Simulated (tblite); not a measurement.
**GFN2-xTB run of GaSiH4F (SMILES F[SiH2][GaH2])**

Aim: the energy change on altering one bond length of GaSiH4F at GFN2-xTB, from 2 runs. The job is set up through a Python script.

The calculation is run with tblite 0.8.0.

12 further runs of the same task are left out: 12 set aside as unsound or not needed.

## 1. The system as given

GaSiH4F: 7 atoms, total charge 0, spin state singlet. As SMILES, `F[SiH2][GaH2]`. Geometry: optimised at GFN2-xTB.

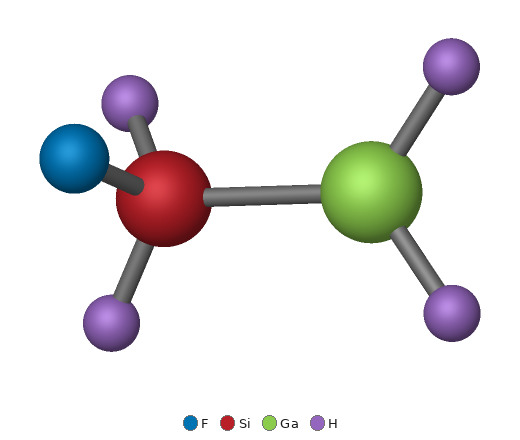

Viewed from a chosen angle; fluorine blue, silicon red, gallium green, hydrogen purple.

## 2. The harmonic vibrations at GFN2-xTB

input.xyz

```xyz
7

F     -1.796642    -0.826508     0.423488
Si    -0.854032    -0.021450    -0.631934
Ga     1.191997     0.168365     0.619499
H     -0.874910    -0.908530    -1.804671
H     -1.648449     1.185008    -0.905980
H      1.474876     1.155743     1.865348
H      2.507170    -0.752628     0.434250
```

script.py

```python
"""GFN2-xTB harmonic vibrations"""
import json
import numpy as np
from tblite.interface import Calculator
from tblite.interface import symbols_to_numbers
from ase.data import atomic_masses

symbols = list(map(str, np.loadtxt("input.xyz", skiprows=2, usecols=0, dtype=str, ndmin=1)))
numbers = np.array(symbols_to_numbers(symbols))
positions = np.loadtxt("input.xyz", skiprows=2, usecols=(1, 2, 3), ndmin=2) / 0.52917721

calculator = Calculator("GFN2-xTB", numbers, positions, charge=0, uhf=0)
calculator.set("verbosity", 0)
calculator.set("accuracy", 0.01)
res = calculator.singlepoint()
h = 0.005  # bohr
n = positions.size
H, D = np.zeros((n, n)), np.zeros((n, 3))
for a in range(n):
    g, d = [], []
    for sign in (1, -1):
        x = positions.ravel().copy()
        x[a] += sign * h
        calculator.update(x.reshape(-1, 3))
        y = calculator.singlepoint()
        g.append(y.get('gradient').ravel())
        d.append(y.get('dipole'))
    H[a], D[a] = (g[0] - g[1]) / (2 * h), (d[0] - d[1]) / (2 * h)
mass = np.repeat(atomic_masses[numbers], 3)
H = (H + H.T) / 2 / np.sqrt(np.outer(mass, mass))
# project out translations and rotations
com = positions - atomic_masses[numbers] @ positions / atomic_masses[numbers].sum()
T = [np.tile(v, len(numbers)) for v in np.eye(3)] + [np.cross(com, v).ravel() for v in np.eye(3)]
U, sv, _ = np.linalg.svd((np.array(T) * np.sqrt(mass)).T)
Q = U[:, (sv > 1e-3 * sv.max()).sum():]
w, V = np.linalg.eigh(Q.T @ H @ Q)
freq = np.sign(w) * np.sqrt(np.abs(w)) * 5140.487
inten = (((Q @ V).T / np.sqrt(mass)) @ D) ** 2
inten = inten.sum(axis=1) * 974.88
print(f"E = {res.get('energy'):.8f} Eh, max gradient {np.abs(res.get('gradient')).max():.2e} Eh/bohr")
print("mode   frequency/cm^-1   IR/(km/mol)")
for i, (v, s) in enumerate(zip(freq, inten), 1):
    print(f"{i:4d} {v:14.2f} {s:14.3f}")
zpe = freq[freq > 0].sum() / 2 / 219474.63
print(f"imaginary modes: {(freq < -10).sum()}, zero-point energy {zpe:.6f} Eh = {zpe * 27.211386:.4f} eV")
out = {k: np.asarray(res.get(k)).tolist() for k in ("energy", "gradient", "charges", "dipole", "orbital-energies", "orbital-occupations")}
out.update(symbols=symbols, positions=(positions * 0.529177210903).tolist(), frequencies=freq.tolist(), intensities=inten.tolist(), zpe=zpe)
json.dump(out, open("results.json", "w"))
```

Launch:

```sh
python script.py
```

Standard output:

```text
E = -9.72981803 Eh, max gradient 2.54e-05 Eh/bohr
mode   frequency/cm^-1   IR/(km/mol)
   1          30.33          0.226
   2          93.71          6.445
   3         247.42         83.335
   4         323.71         13.833
   5         364.86        168.205
   6         389.39         17.311
   7         570.64         52.343
   8         659.20        744.100
   9         707.29        555.878
  10         758.65        191.839
  11         783.88         28.182
  12        1404.60        560.026
  13        1479.85        866.456
  14        2176.75        406.610
  15        2184.87        135.676
imaginary modes: 0, zero-point energy 0.027737 Eh = 0.7548 eV
```

It took 0.34 s on 1 thread of Intel Xeon at 2.70GHz, shared host.

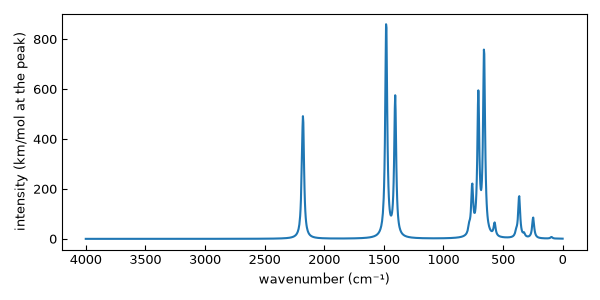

Harmonic infrared spectrum, unscaled, lines broadened by 10 cm⁻¹.

## 3. The distorted shape: energy and forces at GFN2-xTB

xtb_job.py

```python
import json
import numpy as np
from tblite.interface import Calculator

symbols = ["F", "Si", "Ga", "H", "H", "H", "H"]
numbers = np.array([9, 14, 31, 1, 1, 1, 1])
positions = np.array([
    [-2.094983, -0.849288, 0.242059],
    [-1.160233, -0.045718, -0.822311],
    [1.192010, 0.169840, 0.616870],
    [-1.181313, -0.937668, -1.991801],
    [-1.962153, 1.154652, -1.099841],
    [1.472410, 1.149120, 1.869910],
    [2.506940, -0.753410, 0.434190],
]) / 0.5291772  # angstrom to bohr

calculator = Calculator("GFN2-xTB", numbers, positions, charge=0, uhf=0)
calculator.set("accuracy", 0.1)
calculator.add("spin-polarization", 1.0)
result = calculator.singlepoint()

print(f"Total energy: {result.get('energy') * 627.5095:.8f} kcal/mol")
eps = np.atleast_2d(result.get("orbital-energies")) * 27.211386
occ = np.atleast_2d(result.get("orbital-occupations"))
filled = occ.sum(axis=0) if eps.shape[0] == 1 else occ[0]
homo = np.nonzero(filled > 0.5)[0].max()
print("  MO   occupation   energy/eV")
for i in range(max(0, homo - 4), min(eps.shape[1], homo + 5)):
    print(f"{i + 1:4d} {filled[i]:10.4f} {eps[0, i]:12.4f}")
mu = result.get("dipole") * 2.541746
print(f"Dipole moment: {np.linalg.norm(mu):.4f} D, components " + " ".join(f"{c:.4f}" for c in mu))
q = result.get("charges")
g = result.get("gradient")
print("atom     charge      dE/dx        dE/dy        dE/dz   (Eh/bohr)")
for i, s in enumerate(symbols):
    print(f"{s:<2}{i + 1:<3} {q[i]:9.4f} {g[i, 0]:12.7f} {g[i, 1]:12.7f} {g[i, 2]:12.7f}")
print(f"gradient norm {np.linalg.norm(g):.6f} Eh/bohr")
out = {k: np.asarray(result.get(k)).tolist() for k in ("energy", "gradient", "charges", "dipole", "orbital-energies", "orbital-occupations")}
out.update(symbols=symbols, positions=(positions * 0.529177210903).tolist())
json.dump(out, open("results.json", "w"))
```

Launch:

```sh
python xtb_job.py
```

Standard output:

```text
------------------------------------------------------------
  cycle        total energy    energy error   density error
------------------------------------------------------------
      1     -9.558404445338  -9.5907440E+00   5.1924607E-01
      2     -9.687980543530  -1.2957610E-01   2.8459040E-01
      3     -9.662923768542   2.5056775E-02   1.9320123E-01
      4     -9.716294256769  -5.3370488E-02   4.3000572E-02
      5     -9.715808776802   4.8547997E-04   2.8153093E-02
      6     -9.717905092771  -2.0963160E-03   4.7665434E-03
      7     -9.717989290807  -8.4198036E-05   2.5369454E-03
      8     -9.717997418824  -8.1280172E-06   9.1958542E-04
      9     -9.717998185572  -7.6674776E-07   6.5879902E-04
     10     -9.717999926060  -1.7404881E-06   1.0177571E-04
     11     -9.717999957783  -3.1722792E-08   2.9003779E-05
     12     -9.717999961348  -3.5654821E-09   2.4467944E-06
     13     -9.717999961375  -2.7226221E-11   6.0094455E-07
------------------------------------------------------------

 total:                                   0.010 sec
Total energy: -6098.13729676 kcal/mol
  MO   occupation   energy/eV
   5     1.0000     -13.9481
   6     1.0000     -13.7590
   7     1.0000     -12.0786
   8     1.0000     -11.2643
   9     1.0000     -10.2263
  10     0.0000      -7.0621
  11     0.0000      -5.9358
  12     0.0000      -5.5161
  13     0.0000      -4.9323
Dipole moment: 2.3471 D, components -0.3323 0.9066 -2.1393
atom     charge      dE/dx        dE/dy        dE/dz   (Eh/bohr)
F 1     -0.2863   -0.0010837   -0.0009286    0.0012836
Si2      0.4885   -0.0194235   -0.0006879   -0.0134301
Ga3      0.1562    0.0238007    0.0020018    0.0149556
H 4     -0.0553   -0.0012499   -0.0002807   -0.0013396
H 5     -0.0551   -0.0014800    0.0000418   -0.0011050
H 6     -0.1214    0.0007192   -0.0020247   -0.0016821
H 7     -0.1266   -0.0012828    0.0018782    0.0013176
gradient norm 0.037110 Eh/bohr
```

It took 0.27 s on 1 thread of Intel Xeon at 2.70GHz, shared host.

## 4. Outcome

Level: GFN2-xTB.

```
                                                           quantity        value
                                          first shape: total energy  -9.72982 Eh
                                         first shape: dipole moment       2.45 D
                                           first shape: HOMO energy    -10.56 eV
                                           first shape: LUMO energy     -6.64 eV
                                         first shape: HOMO–LUMO gap      3.93 eV
                              first shape: largest force on an atom   0.002 eV/Å
                            first shape: lowest harmonic wavenumber      30 cm⁻¹
                           first shape: highest harmonic wavenumber    2185 cm⁻¹
                                     first shape: zero-point energy  72.8 kJ/mol
                                      distorted shape: total energy  -9.71800 Eh
                                     distorted shape: dipole moment       2.35 D
                                       distorted shape: HOMO energy    -10.23 eV
                                       distorted shape: LUMO energy     -7.06 eV
                                     distorted shape: HOMO–LUMO gap      3.16 eV
                          distorted shape: largest force on an atom   1.449 eV/Å
energy change with the Si2–Ga3 bond stretched from 2.406 to 2.766 Å     0.322 eV
```

What this shows: With the Si2–Ga3 bond stretched from 2.406 to 2.766 Å the energy rises by 0.32 eV (7.4 kcal/mol). All 15 modes (first shape) are real, so the shape is a minimum at this level.
